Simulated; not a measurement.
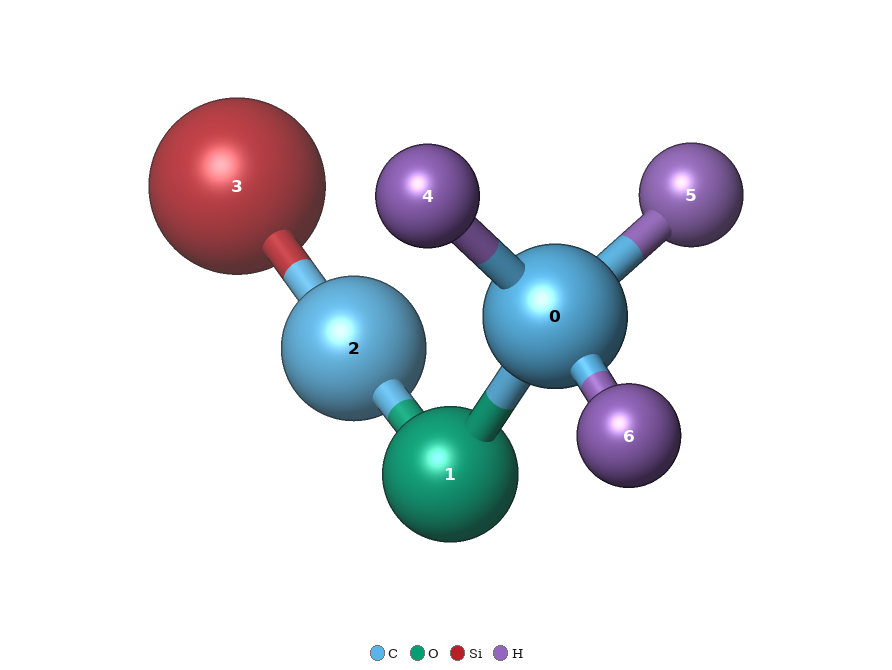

Starting geometry of the run. Atoms are numbered from 0, in the order of the input.

Input file:

```yaml
crystal:
  periodic: [false, false, false]
  atoms:
    - {symbol: C, position_ang: [-0.122434, 0.681101, -0.202839]}
    - {symbol: O, position_ang: [-0.851677, -0.431688, -0.263722]}
    - {symbol: C, position_ang: [-0.095316, -1.152803, 0.215504]}
    - {symbol: Si, position_ang: [0.871752, -2.011086, 0.814327]}
    - {symbol: H, position_ang: [0.874999, 0.662863, -0.841903]}
    - {symbol: H, position_ang: [0.144709, 1.047099, 0.891789]}
    - {symbol: H, position_ang: [-0.822033, 1.204514, -0.613157]}
basis:
  gaussian: {orbitals: def2-SVPD}
total_charge: -1
hamiltonian: {xc: pbe, dispersion: d4}
relax: {f_tol: 0.03, max_steps: 250}
```

It was started with:

```sh
dft run in.yaml --threads 2 --pin off --events-out ev --progress --plain --max-ram 4352MiB
```

Output (its end):

```
943 factors; their error is unknown
mean field -12030.95579336 eV, -442.1294705313 hartree, gradient 9.9e-6 eV, S^2 0.000000; 1 other end points of the search recorded, 0 dependent functions left out
the calculation of the forces begins
reference -12030.95583495 eV, -442.1294720597 hartree; 19, 19 occupied and 92, 92 virtual orbitals, 943 factors
Total energy: -12031.11345388 eV, -442.1352644485 hartree
Atom 0 at    -0.173242     0.840284    -0.259505 Å, force     0.001107     0.001046     0.000221 eV/Å
Atom 1 at    -0.799309    -0.433321    -0.240745 Å, force    -0.006046    -0.000533    -0.002431 eV/Å
Atom 2 at    -0.020288    -1.401509     0.302483 Å, force     0.007832    -0.005649     0.004556 eV/Å
Atom 3 at     1.016822    -2.522354     0.988378 Å, force    -0.005064     0.004052    -0.003034 eV/Å
Atom 4 at     0.772111     0.796454    -0.849282 Å, force     0.000718     0.001583    -0.003029 eV/Å
Atom 5 at     0.086408     1.157488     0.777516 Å, force    -0.001333     0.002668     0.001832 eV/Å
Atom 6 at    -0.882502     1.562960    -0.718846 Å, force     0.002785    -0.003166     0.001883 eV/Å
Dipole moment:    -0.317345     1.072534    -0.371788 e Å
```

The calculation behind this (7 atoms in its input) took 17 s on 2 threads of Arm Neoverse V1. The host was shared, so the time is rough. The program was a development build.
